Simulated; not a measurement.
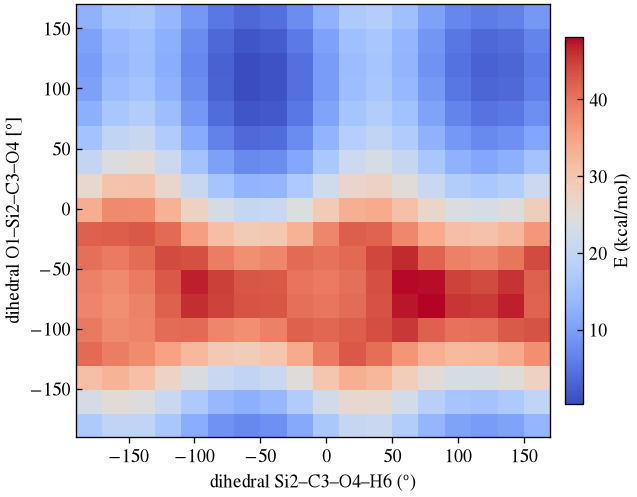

Energy landscape of CH₂O₂Si, SMILES O=[Si]=CO. 
- First axis: dihedral Si2–C3–O4–H6. Second axis: dihedral O1–Si2–C3–O4.
- Nothing is relaxed (all other coordinates rigid).
- The grid has 18 × 18 points.
- Points are written as (first, second).
- Energies: kcal/mol, counted from the relaxed molecule at the same level.
- Energies and slopes of some neighbouring points disagree (a jump in structure or state, or too coarse a mesh).
- These are results of an electronic-structure code, RKS PBE0-D4/def2-TZVP, not measurements.

The picture shows one coloured cell a grid point. 

Summarise what can be read from the map.

Answer. The lowest grid point is at (−60°, 120°), 0.26 kcal/mol from the relaxed molecule at the same level. Some other grid points that lie below all their computed neighbours, which need not make them true minima: (120°, 120°) (2.4 kcal/mol higher); (−160°, −80°) (37.1 kcal/mol higher); (0°, −60°) (39.2 kcal/mol higher). The highest grid point, (80°, −80°), lies 47.9 kcal/mol above the lowest.

Each point was launched as `dft run input.yaml --threads 1 --pin off --max-ram 2560MiB --backend cpu --events-out ev --progress --plain --runs-dir out`. The whole map (324 points run) took 39 min on 1 thread of Arm Neoverse N1 (shared host).
